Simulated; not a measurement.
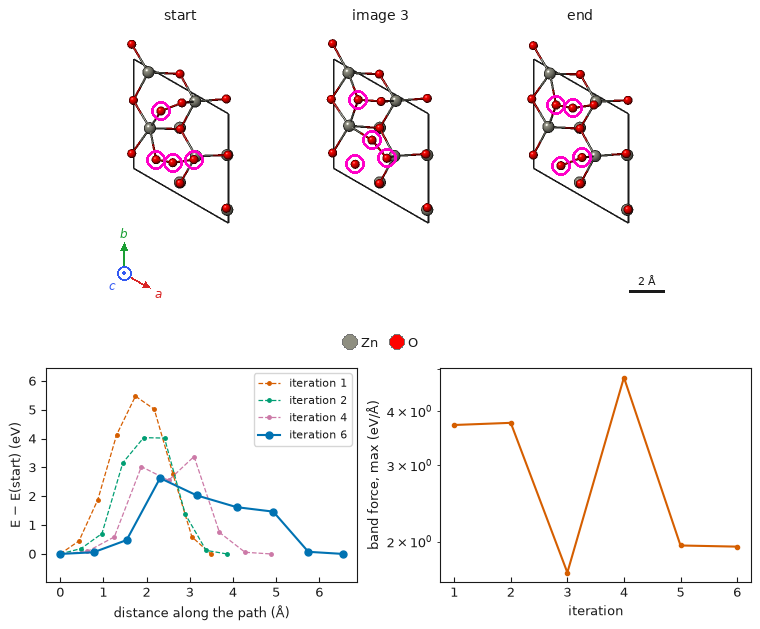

A nudged-elastic-band calculation for O on ZnO(001) (17 atoms in the cell). Images are numbered from 0 (start) to 8 (end). The plot follows the band through its iterations. The picture is a ball-and-stick view of the simulation cell, with the vacuum cut short (origin moved), seen along the c axis. The atoms that move most are ringed. Bonds to atoms that aren't drawn are left out.

Method: DFT PBEsol, scalar-relativistic, plane waves, PAW. Run with plane-wave cutoff 420 eV; k-point mesh 3 × 3 × 1; Fermi-Dirac smearing 0.05 eV; spin collinear; 4 atoms held fixed; 7 movable images; climbing image; force threshold 0.05 eV/Å; iteration limit 14; spring constant 10.0 eV/Å²; starting path by straight interpolation.

Question: Did the band converge, and can the barrier be trusted?

Answer: The result isn't final. The band hadn't converged when the run stopped after 6 iterations. The largest component of the band force went from 3.7 to 1.9 eV/Å. The barrier read from it is provisional: over the last two iterations the highest image moved from 3.38 eV to 2.63 eV. The first iteration put the highest image at 5.47 eV. The barrier is about 2.63 eV in both directions, with image 3 at the top; the ends have the same energy.

Limits of the set-up: the periodic images lie only 6.4 Å apart, so the values are limited by the cell's size.

PAW datasets: the set soft_1.

The PBEsol path search behind this (17 atoms in its input) lasted 33 min of wall time on 4 threads of Arm Neoverse V2, with a peak memory of 5.3 GiB. The command was `dft run input.yaml --threads 4 --pin off --max-ram 10240MiB --backend cpu --events-out ev --progress --plain --runs-dir out`. The host was shared, so the time is rough. The program was a development build.
